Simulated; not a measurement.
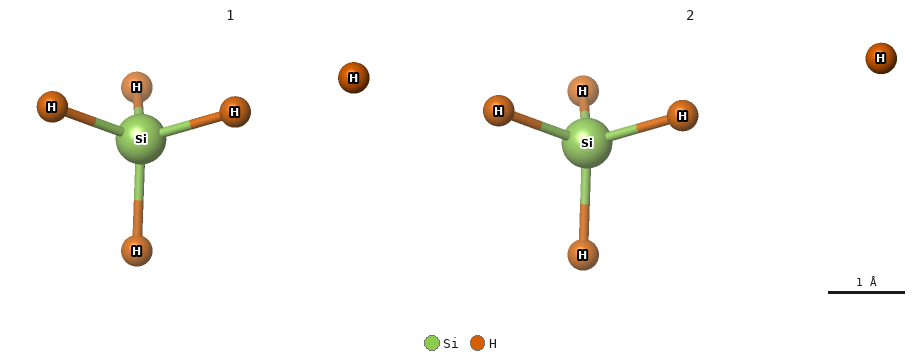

Two geometries of SiH5 (multiplicity 2), drawn at one scale. One is the start of a relaxation, the other its converged end. The picture is a ball-and-stick view, seen at a tilt.

Method: UKS PBE/def2-SVP. Settings: collinear spin; force threshold 0.03 eV/Å; at most 50 steps.

Which geometry has the lower energy?

Answer. Structure 2 is the relaxed one. The run was meant to prepare an end point of a later path (reaction) calculation, from a guessed geometry; whether the relaxed structure still is that end point isn't judged here. An H atom moves most after the best rigid fit: 1.06 Å. By element the largest moves are H 1.06 Å, Si 0.22 Å. Some distances before and after: H–Si 1.480 → 1.503 Å. The energy falls by 3.94 kJ/mol in 9 geometry steps. Largest force component: 0.62 eV/Å at the start, 0.0073 eV/Å at the end. The forces were under the threshold at step 4 (counted from 0), but the run went on from there.

Time and hardware: the PBE/def2-SVP relaxation behind this (6 atoms in its input) took 11 s of wall time on one thread of Arm Neoverse V1, with a peak memory of 0.096 GiB. The host was shared with other jobs. The program was a development build.
